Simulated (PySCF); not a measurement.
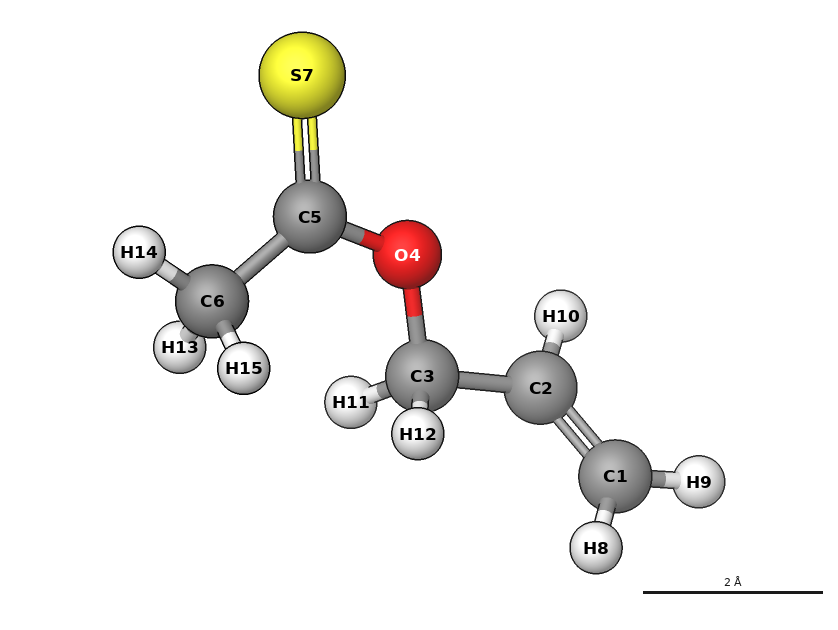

Numbered structure. Geometry: an end point of a reaction path computed with GFN2-xTB.

Estimate the angles C1–C2–C3, C2–C1–H8, C2–C1–H9, C2–C3–O4, C2–C3–H11, C3–O4–C5, O4–C3–H11, O4–C3–H12, O4–C5–C6, O4–C5–S7, C5–C6–H14, C5–C6–H15.

```json
{"angle": "C1–C2–C3", "degrees": "124.1"}
{"angle": "C2–C1–H8", "degrees": "122.0"}
{"angle": "C2–C1–H9", "degrees": "121.6"}
{"angle": "C2–C3–O4", "degrees": "107.7"}
{"angle": "C2–C3–H11", "degrees": "109.6"}
{"angle": "C3–O4–C5", "degrees": "121.7"}
{"angle": "O4–C3–H11", "degrees": "109.5"}
{"angle": "O4–C3–H12", "degrees": "110.6"}
{"angle": "O4–C5–C6", "degrees": "120.6"}
{"angle": "O4–C5–S7", "degrees": "117.5"}
{"angle": "C5–C6–H14", "degrees": "109.1"}
{"angle": "C5–C6–H15", "degrees": "110.4"}
```

Timing: the PBE0/pcSseg-1 NMR shielding run behind this (15 atoms in its input) needed 15 s of wall time on one thread of Intel Xeon 6975P-C, with a peak memory of 0.77 GiB. The host was shared with other jobs, which can slow a run.
